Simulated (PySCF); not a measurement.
## What a change does: excited-state calculation on C5H4Cl

System: C5H4Cl, charge −1.
Method of run A: TDDFT wB97X-D/def2-SVPD, vertical, gas phase, core orbitals frozen in the response (PySCF 2.14.0).

The geometry comes from this level: PBE0-D3(BJ)/def2-SVP. Text and figures count atoms from 1; the logs count them from 0 in places.

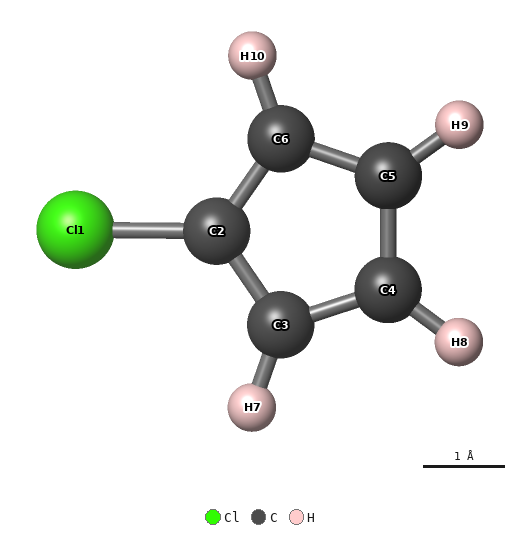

**Figure 1.** The structure as given in the input (ball-and-stick view, seen on its broad side; atoms are numbered from 1 in the order of the input). Bond lengths as drawn: C–C 1.41 Å, C–Cl 1.76 Å and C–H 1.09 Å.

**Input file, run A**
```
{"job": {"kind": "uv", "xc": "wB97X-D", "basis": "def2-SVPD", "ip": true}, "charge": -1, "multiplicity": 1}
Cl     3.987379    -0.234805     0.848453
C      2.270181     0.064205     0.587252
C      1.273296    -0.926335     0.589357
C      0.051357    -0.259227     0.343375
C      0.313572     1.118583     0.194836
C      1.703428     1.327707     0.346736
H      1.431030    -1.994284     0.751265
H     -0.930892    -0.737336     0.279838
H     -0.428551     1.897812    -0.004056
H      2.246344     2.273117     0.291879
```

The first line tells a small driver script what to run in PySCF; the rest is the geometry in Å.

Hardware: 1 CPU thread, shared host.

**Output (run A)**
```
coarse grid: 9536 points
cycle   1  E = -652.6529201123  dE =  1.050e+00  |g| = 4.382e-01  |ddm| = 5.938e+00
cycle   2  E = -652.6782293715  dE = -2.531e-02  |g| = 3.903e-01  |ddm| = 1.455e+00
cycle   3  E = -652.7160720101  dE = -3.784e-02  |g| = 4.099e-02  |ddm| = 7.207e-01
cycle   4  E = -652.7165300556  dE = -4.580e-04  |g| = 2.350e-02  |ddm| = 2.100e-01
cycle   5  E = -652.7166849037  dE = -1.548e-04  |g| = 6.800e-03  |ddm| = 7.739e-02
cycle   6  E = -652.7166986530  dE = -1.375e-05  |g| = 2.233e-03  |ddm| = 2.186e-02
cycle   7  E = -652.7167004457  dE = -1.793e-06  |g| = 4.208e-04  |ddm| = 6.679e-03
final grid: 89280 points
cycle   8  E = -652.8003099686  dE = -6.312e-05  |g| = 3.723e-03  |ddm| = 2.737e-01
cycle   9  E = -652.8003121904  dE = -2.222e-06  |g| = 2.549e-03  |ddm| = 3.473e-02
cycle  10  E = -652.8003137577  dE = -1.567e-06  |g| = 4.481e-04  |ddm| = 6.900e-03
cycle  11  E = -652.8003138283  dE = -7.061e-08  |g| = 1.634e-04  |ddm| = 2.666e-03
cycle  12  E = -652.8003138372  dE = -8.938e-09  |g| = 3.078e-05  |ddm| = 6.454e-04
cycle  13  E = -652.8003138378  dE = -5.746e-10  |g| = 1.626e-05  |ddm| = 1.840e-04
converged SCF energy = -652.8003138378

Static polarisability (au): isotropic 82.734, principal 57.355 85.837 105.009

Singlet excitations
state   eV       nm        f      main configurations
  1   4.5186    274.4   0.00168   H->L 0.75, H->L+1 0.12
  2   4.8144    257.5   0.00000   H-1->L+1 0.51, H-1->L 0.43
  3   4.9038    252.8   0.00825   H->L+1 0.83, H->L 0.09
  4   5.1991    238.5   0.00000   H-1->L+1 0.44, H-1->L 0.38, H-1->L+6 0.10
  5   5.4043    229.4   0.03327   H->L+2 0.41, H-1->L+2 0.25, H->L+3 0.19
  6   5.4069    229.3   0.03024   H->L+2 0.44, H-1->L+2 0.24, H->L+3 0.17
  7   5.5519    223.3   0.00136   H->L+3 0.53, H-1->L+2 0.35
  8   5.7448    215.8   0.03404   H->L+4 0.85
  9   5.8334    212.5   0.00000   H-1->L+3 0.86
 10   5.9695    207.7   0.00000   H->L+5 0.88

Triplet excitations (Tamm-Dancoff, eV): 4.2700 4.8148 4.8901 4.9081
Vertical ionisation energy (delta-SCF) = 2.2547 eV
```

For run B the input was changed thus:
```diff
-"xc": "wB97X-D"
+"xc": "CAM-B3LYP"
```

How does run B compare with run A?

The total energies belong to different methods, so their difference says nothing on which is more stable or more accurate. The HOMO goes from −2.17 to −1.60 eV. The LUMO goes from 5.98 to 5.11 eV. The lowest excitation goes from 4.52 to 4.24 eV. The strongest computed line goes from 5.74 to 5.10 eV (the strongest in each run, whichever transition that is). The functional changes from wB97X-D to CAM-B3LYP. The number of SCF iterations is the same.

**Output (run B)**
```
coarse grid: 9536 points
cycle   1  E = -652.6147416051  dE =  1.009e+00  |g| = 4.661e-01  |ddm| = 6.527e+00
cycle   2  E = -652.6234411493  dE = -8.700e-03  |g| = 4.839e-01  |ddm| = 1.610e+00
cycle   3  E = -652.6843617792  dE = -6.092e-02  |g| = 4.520e-02  |ddm| = 7.747e-01
cycle   4  E = -652.6847944608  dE = -4.327e-04  |g| = 2.653e-02  |ddm| = 2.032e-01
cycle   5  E = -652.6849763265  dE = -1.819e-04  |g| = 7.725e-03  |ddm| = 8.112e-02
cycle   6  E = -652.6849919651  dE = -1.564e-05  |g| = 2.173e-03  |ddm| = 2.034e-02
cycle   7  E = -652.6849932980  dE = -1.333e-06  |g| = 4.278e-04  |ddm| = 5.177e-03
final grid: 89280 points
cycle   8  E = -652.7732076410  dE = -1.956e-05  |g| = 3.044e-03  |ddm| = 8.062e-02
cycle   9  E = -652.7732074556  dE =  1.853e-07  |g| = 3.215e-03  |ddm| = 1.227e-02
cycle  10  E = -652.7732101542  dE = -2.699e-06  |g| = 1.252e-04  |ddm| = 5.333e-03
cycle  11  E = -652.7732101593  dE = -5.172e-09  |g| = 8.106e-05  |ddm| = 7.012e-04
cycle  12  E = -652.7732101610  dE = -1.665e-09  |g| = 1.947e-05  |ddm| = 2.259e-04
cycle  13  E = -652.7732101611  dE = -1.048e-10  |g| = 6.203e-06  |ddm| = 6.582e-05
converged SCF energy = -652.7732101611

Static polarisability (au): isotropic 82.477, principal 56.612 85.634 105.186

Singlet excitations
state   eV       nm        f      main configurations
  1   4.2420    292.3   0.00084   H->L 0.81, H->L+1 0.10
  2   4.5420    273.0   0.00001   H-1->L+1 0.50, H-1->L 0.45
  3   4.5681    271.4   0.00730   H->L+1 0.87, H->L 0.10
  4   4.8462    255.8   0.00000   H-1->L+1 0.46, H-1->L 0.44
  5   5.0416    245.9   0.00002   H->L+2 0.91
  6   5.1021    243.0   0.05249   H-1->L+2 0.65, H->L+3 0.25
  7   5.2266    237.2   0.00001   H->L+3 0.68, H-1->L+2 0.25
  8   5.4797    226.3   0.03277   H->L+4 0.93
  9   5.4943    225.7   0.00000   H-1->L+3 0.91
 10   5.5944    221.6   0.00000   H->L+5 0.92

Triplet excitations (Tamm-Dancoff, eV): 4.0121 4.4858 4.4990 4.7957
Vertical ionisation energy (delta-SCF) = 2.2553 eV
```

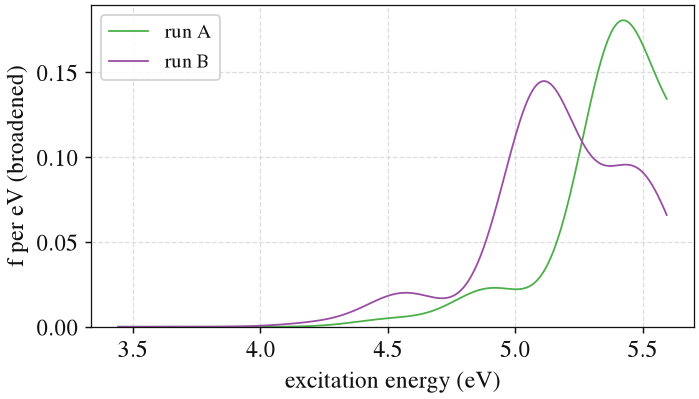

**Figure 2.** Absorption of the two runs from their computed states, each broadened by a Gaussian of 0.35 eV full width; the range ends where the shorter list of states ends.

**The two runs side by side**

```tsv
quantity	run A	run B
outcome	converged	converged
total energy (hartree)	−652.800314	−652.773210
HOMO (eV)	−2.17	−1.60
LUMO (eV)	5.98	5.11
lowest excitation (eV)	4.52	4.24
SCF iterations	13	13
strongest computed line (eV)	5.74	5.10
basis functions	159	159
wall time (shared host)	48 s	51 s
```
